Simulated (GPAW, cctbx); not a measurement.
# Spherical atoms fitted to a bonded crystal: Be₂C

Be₂C, cubic, space group Fm3̄m (No. 225), a = 4.348 Å. X-ray intensities were simulated from a PBE density from GPAW (a 550 eV cutoff and 9 × 9 × 9 k-points), with known thermal motion and noise (60,000 counts for the strongest reflection, and 1 % on top), and then refined in cctbx with spherical atoms, as is usual. The goodness of fit tells how far the misfit exceeds the noise, for three ranges of the data; d is the spacing of the reflecting planes.

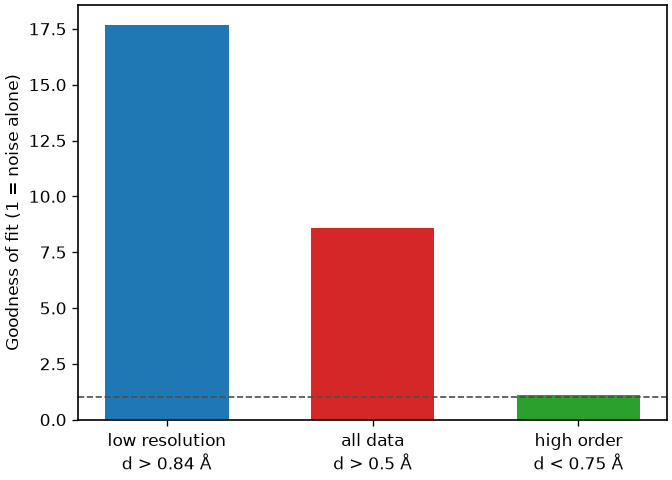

With the low-resolution data alone the goodness of fit is 17.7, with the high-order data 1.1. Electrons moved by bonding scatter mostly to low angles, and spherical atoms can't follow them there. In all three fits the displacement parameters stay within 5 % or three standard uncertainties of the true ones.

The structure is taken as given: this run doesn't tell whether it is the form that the compound takes at room conditions.

Run times and hardware (Be2C), all on 1 thread of Intel Xeon at 2.80GHz (Skylake/Cascade Lake), shared host:

| program | run | level | atoms | k-mesh | cutoff | runs | wall time |
| --- | --- | --- | --- | --- | --- | --- | --- |
| GPAW | SCF and density | PBE | 3 | 9×9×9 | 550 eV | 1 | 12 s |
| cctbx | simulated reflections | – | – | – | – | 1 | 0.32 s |
| cctbx | refinement | – | – | – | – | 3 | 0.4 to 0.44 s each |

Each time is that of one step. Some steps read the files of earlier runs, which need not all be listed here.
